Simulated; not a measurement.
## Electronic structure of Ca₃Sn₃N₂ in real space

The calculation's input:

```
crystal:
  lattice:
    - [3.6099349355, 0.0, 0.0]
    - [-1.8049674677, 3.1262953601, 0.0]
    - [0.0, 0.0, 16.0189867115]
  atoms:
    - { symbol: Ca, position: [0.0, 0.0, 0.0] }
    - { symbol: Ca, position: [0.6666666667, 0.3333333333, 0.1629712969] }
    - { symbol: Ca, position: [0.3333333333, 0.6666666667, 0.8370287031] }
    - { symbol: Sn, position: [0.3333333333, 0.6666666667, 0.3497646268] }
    - { symbol: Sn, position: [0.0, 0.0, 0.5] }
    - { symbol: Sn, position: [0.6666666667, 0.3333333333, 0.6502353732] }
    - { symbol: "N", position: [0.6666666667, 0.3333333333, 0.902535591] }
    - { symbol: "N", position: [0.3333333333, 0.6666666667, 0.097464409] }
basis:
  ecutwfc: 420
kpoints:
  mp_grid: { grid: [12, 12, 2] }
hamiltonian:
  xc: pbe
scf:
  occupations: { method: gaussian, width: 0.1 }
output:
  forces: true
  stress: true
  eigenvalues: true
  write_density: true
  write_potential: true
  elf: true
  volumetric_format: npy
relax:
  adjacent_minimum: "off"
  f_tol: 0.001
  max_steps: 60
  cell: { stress_tol: 0.01 }
```

Launched as:

```sh
dft run input.yaml --threads 3 --pin off --max-ram 7680MiB --backend cpu --events-out ev --progress --plain --runs-dir out
```

Below, planes, directions and counts refer to the conventional cell (a = 3.61 Å, b = 3.61 Å, c = 16.03 Å, α = 90.00°, β = 90.00°, γ = 120.00°).

The fields are those of the relaxed geometry.

Space group P-3m1; a generated structure, not necessarily the stable one.

All numbers below come from DFT PBE, scalar-relativistic, plane waves, PAW.

The density is the valence pseudo-density of a PAW calculation; it isn't the true density close to the nuclei.

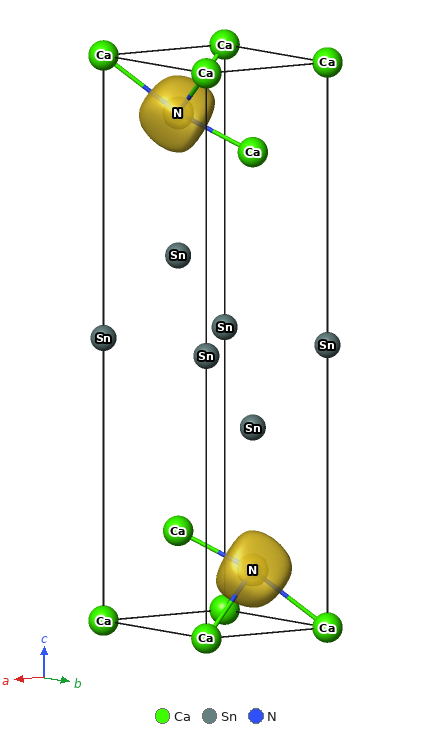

Figure 1. Isosurface of the electron localisation function at 0.7 (yellow), seen at an oblique angle. Only the valence region is drawn (cores and ρ < 0.01 e/Å³ removed). Sticks mark near contacts.

> What do the ELF domains correspond to?

The surface consists of two regions wrapped around N (the valence shell of each), counted in one cell of 8 atoms. Regions shared between cells count once.


Ca–N (2.33 Å): the ELF peaks at about 0.80 in the valence shell of N, 0.7 Å from its nucleus, and is about 0.15 at the midpoint; no localised pair shows between them. Sn–Sn (3.18 Å): the ELF is about 0.40 at the midpoint.

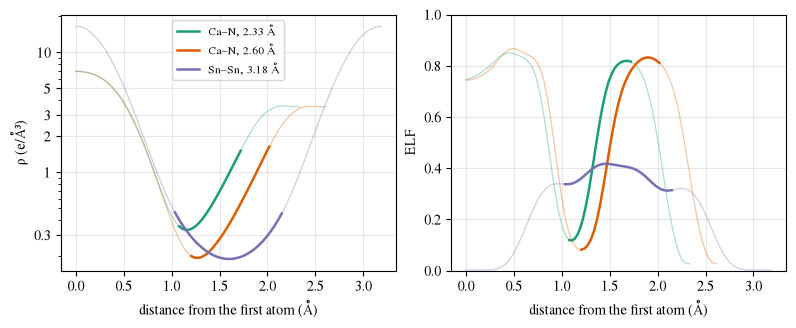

Figure 2. Valence charge density (pseudo) and ELF along straight lines between neighbouring atoms. Thin, pale parts lie inside the atomic spheres.

> What can be read from the curves?

Ca–N (2.33 Å): ρ is about 0.33 e/Å³ halfway; the ELF peaks at about 0.80 in the valence shell of N, 0.7 Å from its nucleus, and is about 0.15 at the midpoint (no shared electron pair shows on this line).
Ca–N (2.60 Å): ρ at the midpoint is about 0.19 e/Å³; the ELF peaks at about 0.85 in the valence shell of N, 0.7 Å from its nucleus, and is about 0.10 at the midpoint: no shared electron pair shows on this line.
Sn–Sn (3.18 Å): ρ is about 0.19 e/Å³ halfway; the ELF is about 0.40 at the midpoint.

> Does the calculation give a band gap?

It is gapless in this calculation (a metal or semimetal).

The PBE cell relaxation behind this (8 atoms in its input) took 22 s of wall time on 3 threads of Intel Xeon 6975P-C (Granite Rapids), with a peak memory of 0.72 GiB. The host was shared, and the program was a development build.
